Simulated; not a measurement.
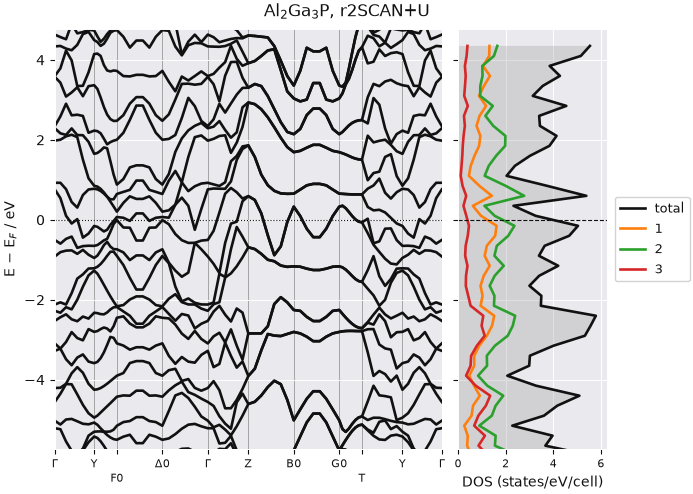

Band structure and density of states. Energies are counted from the Fermi level. The path runs straight from each named point to the next. The partial curves are projected on Löwdin-orthogonalised atomic shells.

Calculation on Al2Ga3P, space group Cmc2_1, 12 atoms in the cell.

DFT with r2SCAN, PAW plane waves, Ueff = 3.11 eV on Ga d, no spin polarisation, 6×6×6 k mesh, Fermi-Dirac smearing of 0.032 eV.

> The numbered curves are projections. Which is which? The candidates: Al 3p, Ga 4p, P 3p.

1 is Al 3p; 2 is Ga 4p; 3 is P 3p.

> Does this material conduct, going by its bands?

A metal: 3 bands cross the Fermi level along this path.

The structure was built from a prototype or by substitution, so it need not be a known phase. The atoms aren't at rest in this cell (largest force 6.6 eV/Å), so the relaxed material can differ. The cell is at 61 GPa in this functional.

Timing: the run behind this (12 atoms in its input) took 5.1 min of wall time on one thread of Intel Xeon 6975P-C (Granite Rapids). The host was shared, so the time is rough. The program was a development build.
